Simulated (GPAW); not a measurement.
# Transmission: Al chain with an N atom on top of one atom

The transmission of an Al chain with an N atom on top of one atom, at zero bias (PBE in GPAW, DZP basis). The grey steps count the channels that the perfect lead has open at each energy, the most that could pass. The atoms stand where they were built, without relaxation. Both spins are treated alike.

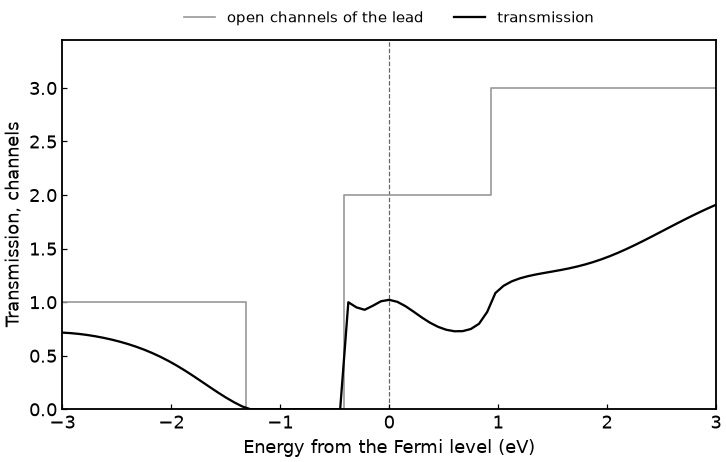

At the Fermi level the lead offers two channels for each spin, of which 1.02 get through. That makes a conductance of 1.02 G₀ (G₀ = 2e²/h) at low temperature; averaged over the energies that count at 500 K it is 1.00 G₀. The leads are straight, evenly spaced chains, which a free chain of such atoms needn't be.

Unless a measurement is named, the values are calculated.

Run time: 1.7 min on 2 threads of Intel Xeon Platinum 8488C (Sapphire Rapids), shared host (GPAW, transmission, PBE, LCAO, Al13N, 14 atoms, k-mesh 1×1×3, basis dzp, transverse mesh 1×1).
